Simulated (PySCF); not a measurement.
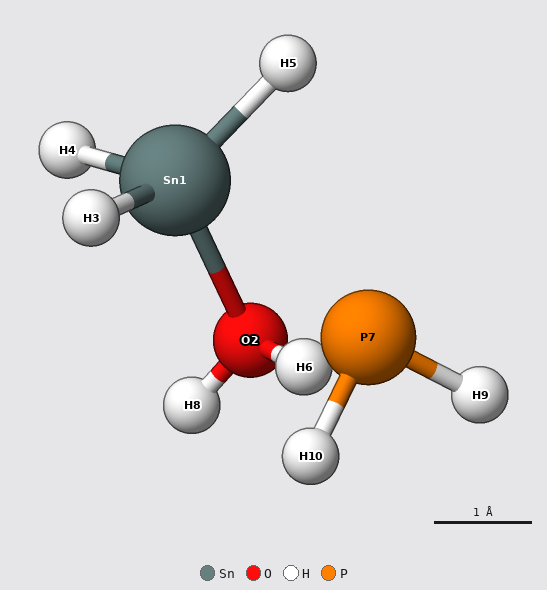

Figure 1. The input geometry (ball-and-stick view, seen at a tilt; atoms are numbered from 1 in the order of the input). Sticks mark near contacts.

## SnPH7O: frequency calculation

- system: SnPH7O
- method: RKS PBE0-D4/def2-TZVP, density fitting (PySCF 2.14.0)

The geometry is a transition state. The reaction was set up to form Sn1–P7 and O2–H6 and to break Sn1–O2 and H6–P7 (atoms counted from 1 in the order of the input); sticks are drawn by distance alone. The geometry comes from this level: PBE0-D4/def2-TZVP.

Input file:
```python
import json, numpy as np
from pyscf import gto, scf, dft, mp, cc
EV, BOHR = 27.211386245988, 0.529177210903
mol = gto.M(atom="""
Sn -0.780966 0.995207 -0.653092
O 0.510761 0.788621 1.024945
H -0.132955 0.475574 -2.134367
H -0.646405 2.708292 -0.574278
H -2.338885 0.507640 -0.210432
H 0.548551 -0.328100 0.774884
P -0.014047 -1.889329 -0.063658
H 1.367839 1.236343 1.011456
H 0.138881 -2.411017 1.249343
H 1.347126 -2.083231 -0.424802
""", basis="def2-tzvp", ecp={"Sn": "def2-svp"}, charge=0, spin=0, max_memory=8670, verbose=0)
def mean_field(mol, dm=None):
    mf = dft.RKS(mol, xc="pbe0").density_fit()
    mf.conv_tol = 1e-9; mf.grids.level = 4
    mf.kernel(dm0=dm)
    if not mf.converged: mf = mf.newton().run(mf.mo_coeff, mf.mo_occ)
    assert mf.converged
    return mf
def d4(mol):
    from pyscf.dispersion.dftd4 import DFTD4Dispersion
    real = gto.M(atom=[(mol.atom_pure_symbol(i), mol.atom_coord(i)) for i in range(10)], unit='B', charge=mol.charge, spin=None, basis='def2-svp', verbose=0)
    r = DFTD4Dispersion(real, xc="pbe0", atm=True).get_dispersion(grad=True); return r["energy"], r["gradient"]
def energy_and_gradient(mol, dm=None):
    mf = mean_field(mol, dm); e, g = d4(mol)
    return mf, (mf.e_tot + e) * EV, (mf.nuc_grad_method().kernel()[:10] + g) * EV / BOHR
out = {}
from pyscf.hessian import thermo
mf = mean_field(mol); n = mol.natm; h = mf.Hessian().kernel(); x0 = mol.atom_coords()
for i in range(n):
    for a in range(3):
        g = []
        for s in (1, -1):
            x = x0.copy(); x[i, a] += s * 0.005; g.append(d4(mol.set_geom_(x, unit='B', inplace=False))[1])
        h[i, :, a, :] += (g[0] - g[1]) / 0.01
for i in range(n): h[i, i] -= h[i].sum(0)  # translational sum rule: the analytic Hessian lacks the grid's response
w = thermo.harmonic_analysis(mol, h, imaginary_freq=False)['freq_wavenumber']; r = w[w > 0] * 1.239842e-4; T = [298.15, 498.15, 698.15, 898.15]
print("Vibrations: " + " ".join(f"{a:.2f}" for a in w) + f" cm⁻¹, zero-point energy {r.sum() / 2:.6f} eV")
A = [r.sum() / 2 + 8.617333e-5 * t * np.log(1 - np.exp(-r / 8.617333e-5 / t)).sum() for t in T]
out.update(energy=(mf.e_tot + d4(mol)[0]) * EV, converged=True, hessian=(h.transpose(0, 2, 1, 3).reshape(3 * n, -1) * EV / BOHR**2).round(5).tolist(), temperatures=T, free_energy=A)
out['s2'] = mf.spin_square()[0]; out['nelec'] = mol.nelec
print(f"Total energy {out['energy']:.6f} eV, <S^2> {out['s2']:.4f}")
json.dump(out, open("out.json", "w"), default=float)
```

Machine: 4 threads of Arm Neoverse V1, 23 GiB of memory available, shared host.

Launch command:
```bash
OMP_NUM_THREADS=4 python run.py
```

Output:
```
Vibrations: -857.20 94.79 145.23 214.01 320.84 370.09 417.14 435.24 501.11 542.63 639.39 690.50 707.26 747.10 764.74 1083.37 1175.62 1574.97 1906.02 1965.36 2003.95 2391.56 2407.83 3783.61 cm⁻¹, zero-point energy 1.542510 eV
Total energy -17275.119073 eV, <S^2> 0.0000
```

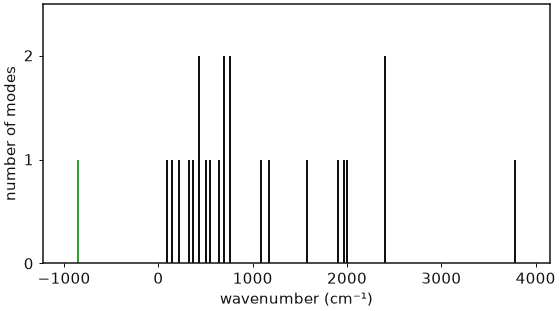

Figure 2. Harmonic vibrational wavenumbers from the force constants; neighbouring modes closer than 21 cm⁻¹ are counted in one stick, and imaginary ones are drawn at negative wavenumbers. 24 modes from 857i to 3784 cm⁻¹, 1 imaginary beyond 8i (857i cm⁻¹): a first-order saddle point, if the geometry is stationary.

Key numbers:

```json
{"quantity": "outcome", "value": "converged"}
{"quantity": "total energy", "value": "−17275.1191 eV"}
{"quantity": "wall time", "value": "5 min (CPU time 18 min)"}
{"quantity": "peak memory", "value": "2.1 GiB"}
```
